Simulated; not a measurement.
# Run report: AlNH5Cl, molecular dynamics (part 1 of 4)

The run: molecular dynamics of AlNH5Cl. Method and program: RKS B3LYP/def2-mTZVP.

It belongs to a series of runs on one base structure; here: dynamics from the highest image of the converged band. Figures and captions count atoms from 1; the log counts them from 0 in places.

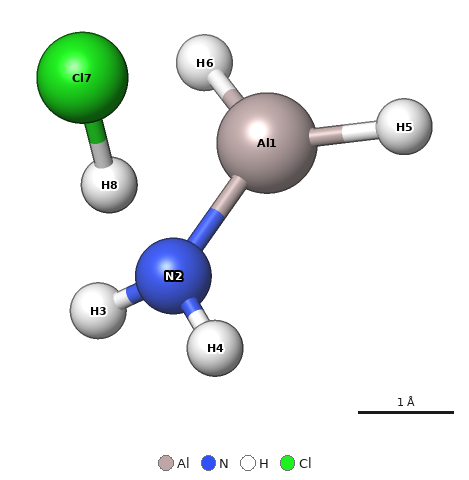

The structure as given in the input (ball-and-stick view, seen at a tilt; atoms are numbered from 1 in the order of the input). Sticks mark near contacts. Bond lengths as drawn: Al–H 1.57 Å, Al–N 1.83 Å, Cl–H 1.39 Å and H–N 1.01 Å.

Input
```yaml
crystal:
  periodic: [false, false, false]
  atoms:
    - { symbol: Al, position_ang: [0.014903, -0.177913, 0.160875] }
    - { symbol: "N", position_ang: [-0.013642, 0.068257, 1.973505] }
    - { symbol: H, position_ang: [-0.810748, -0.225173, 2.528697] }
    - { symbol: H, position_ang: [0.828743, -0.032823, 2.530142] }
    - { symbol: H, position_ang: [1.430524, -0.147449, -0.524563] }
    - { symbol: H, position_ang: [-1.369781, -0.475078, -0.523894] }
    - { symbol: Cl, position_ang: [-0.358125, 2.944224, 1.176955] }
    - { symbol: H, position_ang: [-0.208373, 1.705455, 1.792282] }
basis:
  gaussian: { orbitals: def2-mTZVP }
hamiltonian:
  xc: b3lyp
md:
  timestep: 0.5
  n_steps: 200
  ensemble: nve
  temperature: 100.0
  initial_velocities: maxwell_boltzmann
  seed: 5878
```

Launch command:
```bash
dft run input.yaml --threads 2 --pin off --max-ram 3072MiB --backend cpu --events-out ev --progress --plain --runs-dir out
```

What the program printed
```
Engine: dft, x86_64-unknown-linux-gnu
Functional definition: B3LYP
  parameter a0 = 0.2
  parameter ax = 0.72
  parameter ac = 0.81
  exchange = (1 - a0 - ax)*slater_x + ax*b88_x + a0*exact_x
  correlation = (1 - ac)*vwn_rpa_c + ac*lyp_c
756 factors; integrals over basis functions are off by at most 5.6e-4 eV
mean field evaluation 1: about -20686.2587 eV, gradient 6.4e1 eV
mean field evaluation 2: about -20668.4999 eV, gradient 1.0e2 eV
mean field evaluation 4: about -20693.7733 eV, gradient 5.3e0 eV
mean field evaluation 8: about -20693.8610 eV, gradient 4.2e-2 eV
mean field -20693.86105372 eV, -760.4853669214 hartree, gradient 1.6e-5 eV, S^2 0.000000; 0 other end points of the search recorded, 0 dependent functions left out
the calculation of the forces begins
reference -20693.86132147 eV, -760.4853767611 hartree; 21, 21 occupied and 57, 57 virtual orbitals, 756 factors
md step     0: t =     0.00 fs  T =   100.0 K  F+E_penalty+E_count = -20693.86105372 eV  E_kin = 0.077556 eV  conserved = -20693.78349772 eV  (24 SCF iters)
these checks for a lower state are left out or cut short: starts, cluster_reference, orbital_swaps, neighbouring_geometries, increment
756 factors; integrals over basis functions are off by at most 5.6e-4 eV
mean field evaluation 16: about -20693.8342 eV, gradient 6.3e-1 eV
mean field -20693.85917748 eV, -760.4852979709 hartree, gradient 9.3e-6 eV, S^2 0.000000; 0 other end points of the search recorded, 0 dependent functions left out
the calculation of the forces begins
reference -20693.85944528 eV, -760.4853078121 hartree; 21, 21 occupied and 57, 57 virtual orbitals, 756 factors
md step     1: t =     0.50 fs  T =    97.6 K  F+E_penalty+E_count = -20693.85917748 eV  E_kin = 0.075710 eV  conserved = -20693.78346713 eV  (31 SCF iters)
[... from here on the SCF iterations and repeated set-up lines of each step are left out, up to the last step ...]
md step     2: t =     1.00 fs  T =    91.3 K  F+E_penalty+E_count = -20693.85414886 eV  E_kin = 0.070780 eV  conserved = -20693.78336930 eV  (31 SCF iters)
md step     3: t =     1.50 fs  T =    82.9 K  F+E_penalty+E_count = -20693.84751202 eV  E_kin = 0.064268 eV  conserved = -20693.78324417 eV  (24 SCF iters)
md step     4: t =     2.00 fs  T =    74.9 K  F+E_penalty+E_count = -20693.84121660 eV  E_kin = 0.058068 eV  conserved = -20693.78314899 eV  (23 SCF iters)
md step     5: t =     2.50 fs  T =    69.1 K  F+E_penalty+E_count = -20693.83674322 eV  E_kin = 0.053617 eV  conserved = -20693.78312634 eV  (23 SCF iters)
md step     6: t =     3.00 fs  T =    66.1 K  F+E_penalty+E_count = -20693.83445827 eV  E_kin = 0.051280 eV  conserved = -20693.78317798 eV  (22 SCF iters)
md step     7: t =     3.50 fs  T =    64.9 K  F+E_penalty+E_count = -20693.83358392 eV  E_kin = 0.050318 eV  conserved = -20693.78326546 eV  (22 SCF iters)
md step     8: t =     4.00 fs  T =    63.7 K  F+E_penalty+E_count = -20693.83277569 eV  E_kin = 0.049439 eV  conserved = -20693.78333658 eV  (22 SCF iters)
md step     9: t =     4.50 fs  T =    61.3 K  F+E_penalty+E_count = -20693.83091982 eV  E_kin = 0.047564 eV  conserved = -20693.78335550 eV  (23 SCF iters)
md step    10: t =     5.00 fs  T =    57.2 K  F+E_penalty+E_count = -20693.82769307 eV  E_kin = 0.044375 eV  conserved = -20693.78331767 eV  (23 SCF iters)
md step    11: t =     5.50 fs  T =    52.1 K  F+E_penalty+E_count = -20693.82365315 eV  E_kin = 0.040409 eV  conserved = -20693.78324454 eV  (23 SCF iters)
md step    12: t =     6.00 fs  T =    47.4 K  F+E_penalty+E_count = -20693.81992078 eV  E_kin = 0.036752 eV  conserved = -20693.78316879 eV  (23 SCF iters)
md step    13: t =     6.50 fs  T =    44.5 K  F+E_penalty+E_count = -20693.81767092 eV  E_kin = 0.034550 eV  conserved = -20693.78312091 eV  (21 SCF iters)
md step    14: t =     7.00 fs  T =    44.5 K  F+E_penalty+E_count = -20693.81765103 eV  E_kin = 0.034531 eV  conserved = -20693.78311979 eV  (23 SCF iters)
md step    15: t =     7.50 fs  T =    47.3 K  F+E_penalty+E_count = -20693.81987435 eV  E_kin = 0.036705 eV  conserved = -20693.78316940 eV  (23 SCF iters)
md step    16: t =     8.00 fs  T =    52.0 K  F+E_penalty+E_count = -20693.82355530 eV  E_kin = 0.040298 eV  conserved = -20693.78325771 eV  (23 SCF iters)
md step    17: t =     8.50 fs  T =    56.7 K  F+E_penalty+E_count = -20693.82730365 eV  E_kin = 0.043945 eV  conserved = -20693.78335856 eV  (23 SCF iters)
md step    18: t =     9.00 fs  T =    59.5 K  F+E_penalty+E_count = -20693.82954674 eV  E_kin = 0.046110 eV  conserved = -20693.78343656 eV  (23 SCF iters)
md step    19: t =     9.50 fs  T =    58.8 K  F+E_penalty+E_count = -20693.82908882 eV  E_kin = 0.045631 eV  conserved = -20693.78345800 eV  (23 SCF iters)
md step    20: t =    10.00 fs  T =    54.4 K  F+E_penalty+E_count = -20693.82563138 eV  E_kin = 0.042225 eV  conserved = -20693.78340624 eV  (26 SCF iters)
md step    21: t =    10.50 fs  T =    47.3 K  F+E_penalty+E_count = -20693.82001353 eV  E_kin = 0.036718 eV  conserved = -20693.78329566 eV  (22 SCF iters)
md step    22: t =    11.00 fs  T =    39.7 K  F+E_penalty+E_count = -20693.81397028 eV  E_kin = 0.030798 eV  conserved = -20693.78317235 eV  (23 SCF iters)
md step    23: t =    11.50 fs  T =    33.9 K  F+E_penalty+E_count = -20693.80941566 eV  E_kin = 0.026322 eV  conserved = -20693.78309360 eV  (23 SCF iters)
md step    24: t =    12.00 fs  T =    31.6 K  F+E_penalty+E_count = -20693.80756941 eV  E_kin = 0.024475 eV  conserved = -20693.78309483 eV  (23 SCF iters)
md step    25: t =    12.50 fs  T =    32.6 K  F+E_penalty+E_count = -20693.80842039 eV  E_kin = 0.025253 eV  conserved = -20693.78316753 eV  (23 SCF iters)
md step    26: t =    13.00 fs  T =    35.6 K  F+E_penalty+E_count = -20693.81085231 eV  E_kin = 0.027586 eV  conserved = -20693.78326623 eV  (23 SCF iters)
md step    27: t =    13.50 fs  T =    38.7 K  F+E_penalty+E_count = -20693.81332996 eV  E_kin = 0.029992 eV  conserved = -20693.78333835 eV  (23 SCF iters)
md step    28: t =    14.00 fs  T =    40.4 K  F+E_penalty+E_count = -20693.81470547 eV  E_kin = 0.031352 eV  conserved = -20693.78335310 eV  (23 SCF iters)
md step    29: t =    14.50 fs  T =    40.5 K  F+E_penalty+E_count = -20693.81470735 eV  E_kin = 0.031396 eV  conserved = -20693.78331160 eV  (23 SCF iters)
md step    30: t =    15.00 fs  T =    39.6 K  F+E_penalty+E_count = -20693.81394282 eV  E_kin = 0.030704 eV  conserved = -20693.78323892 eV  (22 SCF iters)
md step    31: t =    15.50 fs  T =    39.1 K  F+E_penalty+E_count = -20693.81352136 eV  E_kin = 0.030353 eV  conserved = -20693.78316864 eV  (23 SCF iters)
md step    32: t =    16.00 fs  T =    40.5 K  F+E_penalty+E_count = -20693.81453093 eV  E_kin = 0.031401 eV  conserved = -20693.78312969 eV  (22 SCF iters)
md step    33: t =    16.50 fs  T =    44.4 K  F+E_penalty+E_count = -20693.81757691 eV  E_kin = 0.034438 eV  conserved = -20693.78313859 eV  (22 SCF iters)
md step    34: t =    17.00 fs  T =    50.7 K  F+E_penalty+E_count = -20693.82251501 eV  E_kin = 0.039319 eV  conserved = -20693.78319611 eV  (23 SCF iters)
md step    35: t =    17.50 fs  T =    58.2 K  F+E_penalty+E_count = -20693.82843782 eV  E_kin = 0.045151 eV  conserved = -20693.78328718 eV  (23 SCF iters)
md step    36: t =    18.00 fs  T =    65.2 K  F+E_penalty+E_count = -20693.83392079 eV  E_kin = 0.050538 eV  conserved = -20693.78338272 eV  (24 SCF iters)
md step    37: t =    18.50 fs  T =    69.7 K  F+E_penalty+E_count = -20693.83748466 eV  E_kin = 0.054038 eV  conserved = -20693.78344715 eV  (23 SCF iters)
md step    38: t =    19.00 fs  T =    70.5 K  F+E_penalty+E_count = -20693.83815320 eV  E_kin = 0.054702 eV  conserved = -20693.78345087 eV  (23 SCF iters)
md step    39: t =    19.50 fs  T =    67.7 K  F+E_penalty+E_count = -20693.83590373 eV  E_kin = 0.052518 eV  conserved = -20693.78338617 eV  (23 SCF iters)
md step    40: t =    20.00 fs  T =    62.5 K  F+E_penalty+E_count = -20693.83176839 eV  E_kin = 0.048491 eV  conserved = -20693.78327748 eV  (23 SCF iters)
md step    41: t =    20.50 fs  T =    57.1 K  F+E_penalty+E_count = -20693.82744265 eV  E_kin = 0.044268 eV  conserved = -20693.78317494 eV  (23 SCF iters)
md step    42: t =    21.00 fs  T =    53.4 K  F+E_penalty+E_count = -20693.82451381 eV  E_kin = 0.041385 eV  conserved = -20693.78312857 eV  (23 SCF iters)
md step    43: t =    21.50 fs  T =    52.3 K  F+E_penalty+E_count = -20693.82370144 eV  E_kin = 0.040543 eV  conserved = -20693.78315807 eV  (26 SCF iters)
md step    44: t =    22.00 fs  T =    53.3 K  F+E_penalty+E_count = -20693.82455824 eV  E_kin = 0.041317 eV  conserved = -20693.78324109 eV  (22 SCF iters)
md step    45: t =    22.50 fs  T =    54.8 K  F+E_penalty+E_count = -20693.82580441 eV  E_kin = 0.042475 eV  conserved = -20693.78332931 eV  (23 SCF iters)
md step    46: t =    23.00 fs  T =    55.0 K  F+E_penalty+E_count = -20693.82606021 eV  E_kin = 0.042682 eV  conserved = -20693.78337843 eV  (22 SCF iters)
md step    47: t =    23.50 fs  T =    53.1 K  F+E_penalty+E_count = -20693.82453195 eV  E_kin = 0.041162 eV  conserved = -20693.78336958 eV  (22 SCF iters)
md step    48: t =    24.00 fs  T =    49.0 K  F+E_penalty+E_count = -20693.82131995 eV  E_kin = 0.038008 eV  conserved = -20693.78331218 eV  (23 SCF iters)
md step    49: t =    24.50 fs  T =    43.9 K  F+E_penalty+E_count = -20693.81728971 eV  E_kin = 0.034056 eV  conserved = -20693.78323330 eV  (22 SCF iters)
md step    50: t =    25.00 fs  T =    39.3 K  F+E_penalty+E_count = -20693.81365795 eV  E_kin = 0.030494 eV  conserved = -20693.78316397 eV  (22 SCF iters)
md step    51: t =    25.50 fs  T =    36.6 K  F+E_penalty+E_count = -20693.81150461 eV  E_kin = 0.028376 eV  conserved = -20693.78312870 eV  (23 SCF iters)
md step    52: t =    26.00 fs  T =    36.4 K  F+E_penalty+E_count = -20693.81138004 eV  E_kin = 0.028240 eV  conserved = -20693.78313979 eV  (23 SCF iters)
md step    53: t =    26.50 fs  T =    38.6 K  F+E_penalty+E_count = -20693.81310731 eV  E_kin = 0.029913 eV  conserved = -20693.78319469 eV  (23 SCF iters)
md step    54: t =    27.00 fs  T =    42.0 K  F+E_penalty+E_count = -20693.81582512 eV  E_kin = 0.032549 eV  conserved = -20693.78327580 eV  (22 SCF iters)
md step    55: t =    27.50 fs  T =    45.0 K  F+E_penalty+E_count = -20693.81827196 eV  E_kin = 0.034918 eV  conserved = -20693.78335356 eV  (23 SCF iters)
md step    56: t =    28.00 fs  T =    46.2 K  F+E_penalty+E_count = -20693.81925551 eV  E_kin = 0.035861 eV  conserved = -20693.78339469 eV  (23 SCF iters)
md step    57: t =    28.50 fs  T =    44.9 K  F+E_penalty+E_count = -20693.81817028 eV  E_kin = 0.034795 eV  conserved = -20693.78337571 eV  (23 SCF iters)
md step    58: t =    29.00 fs  T =    41.3 K  F+E_penalty+E_count = -20693.81534720 eV  E_kin = 0.032049 eV  conserved = -20693.78329831 eV  (23 SCF iters)
md step    59: t =    29.50 fs  T =    37.2 K  F+E_penalty+E_count = -20693.81200964 eV  E_kin = 0.028814 eV  conserved = -20693.78319528 eV  (23 SCF iters)
md step    60: t =    30.00 fs  T =    34.3 K  F+E_penalty+E_count = -20693.80975723 eV  E_kin = 0.026639 eV  conserved = -20693.78311815 eV  (23 SCF iters)
md step    61: t =    30.50 fs  T =    34.4 K  F+E_penalty+E_count = -20693.80977819 eV  E_kin = 0.026670 eV  conserved = -20693.78310830 eV  (22 SCF iters)
md step    62: t =    31.00 fs  T =    37.5 K  F+E_penalty+E_count = -20693.81222443 eV  E_kin = 0.029054 eV  conserved = -20693.78317062 eV  (21 SCF iters)
md step    63: t =    31.50 fs  T =    42.4 K  F+E_penalty+E_count = -20693.81613760 eV  E_kin = 0.032867 eV  conserved = -20693.78327072 eV  (22 SCF iters)
md step    64: t =    32.00 fs  T =    47.2 K  F+E_penalty+E_count = -20693.81996713 eV  E_kin = 0.036609 eV  conserved = -20693.78335776 eV  (22 SCF iters)
md step    65: t =    32.50 fs  T =    50.2 K  F+E_penalty+E_count = -20693.82234549 eV  E_kin = 0.038952 eV  conserved = -20693.78339384 eV  (23 SCF iters)
md step    66: t =    33.00 fs  T =    50.7 K  F+E_penalty+E_count = -20693.82267996 eV  E_kin = 0.039310 eV  conserved = -20693.78336980 eV  (23 SCF iters)
md step    67: t =    33.50 fs  T =    49.0 K  F+E_penalty+E_count = -20693.82131132 eV  E_kin = 0.038009 eV  conserved = -20693.78330266 eV  (26 SCF iters)
md step    68: t =    34.00 fs  T =    46.5 K  F+E_penalty+E_count = -20693.81926433 eV  E_kin = 0.036042 eV  conserved = -20693.78322257 eV  (23 SCF iters)
md step    69: t =    34.50 fs  T =    44.6 K  F+E_penalty+E_count = -20693.81777992 eV  E_kin = 0.034620 eV  conserved = -20693.78316004 eV  (23 SCF iters)
md step    70: t =    35.00 fs  T =    44.7 K  F+E_penalty+E_count = -20693.81783461 eV  E_kin = 0.034698 eV  conserved = -20693.78313648 eV  (23 SCF iters)
md step    71: t =    35.50 fs  T =    47.2 K  F+E_penalty+E_count = -20693.81979627 eV  E_kin = 0.036636 eV  conserved = -20693.78315994 eV  (23 SCF iters)
md step    72: t =    36.00 fs  T =    51.7 K  F+E_penalty+E_count = -20693.82329566 eV  E_kin = 0.040072 eV  conserved = -20693.78322316 eV  (22 SCF iters)
md step    73: t =    36.50 fs  T =    56.8 K  F+E_penalty+E_count = -20693.82734532 eV  E_kin = 0.044041 eV  conserved = -20693.78330438 eV  (24 SCF iters)
md step    74: t =    37.00 fs  T =    61.0 K  F+E_penalty+E_count = -20693.83068931 eV  E_kin = 0.047317 eV  conserved = -20693.78337194 eV  (24 SCF iters)
md step    75: t =    37.50 fs  T =    63.1 K  F+E_penalty+E_count = -20693.83230119 eV  E_kin = 0.048906 eV  conserved = -20693.78339492 eV  (24 SCF iters)
md step    76: t =    38.00 fs  T =    62.5 K  F+E_penalty+E_count = -20693.83186010 eV  E_kin = 0.048502 eV  conserved = -20693.78335774 eV  (24 SCF iters)
md step    77: t =    38.50 fs  T =    60.2 K  F+E_penalty+E_count = -20693.82997523 eV  E_kin = 0.046702 eV  conserved = -20693.78327309 eV  (23 SCF iters)
md step    78: t =    39.00 fs  T =    57.8 K  F+E_penalty+E_count = -20693.82797363 eV  E_kin = 0.044792 eV  conserved = -20693.78318158 eV  (23 SCF iters)
md step    79: t =    39.50 fs  T =    56.9 K  F+E_penalty+E_count = -20693.82727118 eV  E_kin = 0.044139 eV  conserved = -20693.78313193 eV  (23 SCF iters)
md step    80: t =    40.00 fs  T =    58.6 K  F+E_penalty+E_count = -20693.82862834 eV  E_kin = 0.045476 eV  conserved = -20693.78315240 eV  (23 SCF iters)
md step    81: t =    40.50 fs  T =    62.5 K  F+E_penalty+E_count = -20693.83172372 eV  E_kin = 0.048491 eV  conserved = -20693.78323270 eV  (23 SCF iters)
md step    82: t =    41.00 fs  T =    67.0 K  F+E_penalty+E_count = -20693.83530795 eV  E_kin = 0.051976 eV  conserved = -20693.78333195 eV  (22 SCF iters)
md step    83: t =    41.50 fs  T =    70.2 K  F+E_penalty+E_count = -20693.83782369 eV  E_kin = 0.054419 eV  conserved = -20693.78340454 eV  (23 SCF iters)
md step    84: t =    42.00 fs  T =    70.5 K  F+E_penalty+E_count = -20693.83810941 eV  E_kin = 0.054686 eV  conserved = -20693.78342352 eV  (23 SCF iters)
md step    85: t =    42.50 fs  T =    67.6 K  F+E_penalty+E_count = -20693.83583003 eV  E_kin = 0.052442 eV  conserved = -20693.78338817 eV  (23 SCF iters)
md step    86: t =    43.00 fs  T =    62.1 K  F+E_penalty+E_count = -20693.83150599 eV  E_kin = 0.048188 eV  conserved = -20693.78331752 eV  (23 SCF iters)
md step    87: t =    43.50 fs  T =    55.4 K  F+E_penalty+E_count = -20693.82622681 eV  E_kin = 0.042988 eV  conserved = -20693.78323864 eV  (23 SCF iters)
md step    88: t =    44.00 fs  T =    49.1 K  F+E_penalty+E_count = -20693.82122505 eV  E_kin = 0.038048 eV  conserved = -20693.78317733 eV  (23 SCF iters)
md step    89: t =    44.50 fs  T =    44.2 K  F+E_penalty+E_count = -20693.81746689 eV  E_kin = 0.034316 eV  conserved = -20693.78315102 eV  (21 SCF iters)
md step    90: t =    45.00 fs  T =    41.5 K  F+E_penalty+E_count = -20693.81536914 eV  E_kin = 0.032203 eV  conserved = -20693.78316583 eV  (26 SCF iters)
md step    91: t =    45.50 fs  T =    40.6 K  F+E_penalty+E_count = -20693.81470334 eV  E_kin = 0.031489 eV  conserved = -20693.78321429 eV  (23 SCF iters)
md step    92: t =    46.00 fs  T =    40.5 K  F+E_penalty+E_count = -20693.81471788 eV  E_kin = 0.031442 eV  conserved = -20693.78327624 eV  (23 SCF iters)
md step    93: t =    46.50 fs  T =    40.1 K  F+E_penalty+E_count = -20693.81446144 eV  E_kin = 0.031138 eV  conserved = -20693.78332355 eV  (22 SCF iters)
md step    94: t =    47.00 fs  T =    38.5 K  F+E_penalty+E_count = -20693.81322393 eV  E_kin = 0.029893 eV  conserved = -20693.78333053 eV  (23 SCF iters)
md step    95: t =    47.50 fs  T =    35.6 K  F+E_penalty+E_count = -20693.81092833 eV  E_kin = 0.027641 eV  conserved = -20693.78328762 eV  (23 SCF iters)
md step    96: t =    48.00 fs  T =    32.3 K  F+E_penalty+E_count = -20693.80826397 eV  E_kin = 0.025053 eV  conserved = -20693.78321124 eV  (23 SCF iters)
md step    97: t =    48.50 fs  T =    30.0 K  F+E_penalty+E_count = -20693.80642115 eV  E_kin = 0.023281 eV  conserved = -20693.78314018 eV  (23 SCF iters)
md step    98: t =    49.00 fs  T =    30.1 K  F+E_penalty+E_count = -20693.80649388 eV  E_kin = 0.023378 eV  conserved = -20693.78311559 eV  (23 SCF iters)
md step    99: t =    49.50 fs  T =    33.1 K  F+E_penalty+E_count = -20693.80885583 eV  E_kin = 0.025700 eV  conserved = -20693.78315567 eV  (22 SCF iters)
md step   100: t =    50.00 fs  T =    38.2 K  F+E_penalty+E_count = -20693.81288576 eV  E_kin = 0.029642 eV  conserved = -20693.78324385 eV  (23 SCF iters)
md step   101: t =    50.50 fs  T =    43.7 K  F+E_penalty+E_count = -20693.81721690 eV  E_kin = 0.033877 eV  conserved = -20693.78333967 eV  (22 SCF iters)
md step   102: t =    51.00 fs  T =    47.6 K  F+E_penalty+E_count = -20693.82035154 eV  E_kin = 0.036949 eV  conserved = -20693.78340262 eV  (23 SCF iters)
md step   103: t =    51.50 fs  T =    48.8 K  F+E_penalty+E_count = -20693.82128609 eV  E_kin = 0.037875 eV  conserved = -20693.78341159 eV  (23 SCF iters)
md step   104: t =    52.00 fs  T =    47.0 K  F+E_penalty+E_count = -20693.81985242 eV  E_kin = 0.036483 eV  conserved = -20693.78336906 eV  (23 SCF iters)
md step   105: t =    52.50 fs  T =    43.1 K  F+E_penalty+E_count = -20693.81669226 eV  E_kin = 0.033397 eV  conserved = -20693.78329487 eV  (23 SCF iters)
md step   106: t =    53.00 fs  T =    38.3 K  F+E_penalty+E_count = -20693.81295516 eV  E_kin = 0.029739 eV  conserved = -20693.78321575 eV  (23 SCF iters)
```

The B3LYP/def2-mTZVP dynamics run behind this (8 atoms in its input) took 2 min of wall time on 2 threads of AMD EPYC 9R45 (Zen 5), with a peak memory of 0.16 GiB. The host was shared with other jobs. The program was a development build.
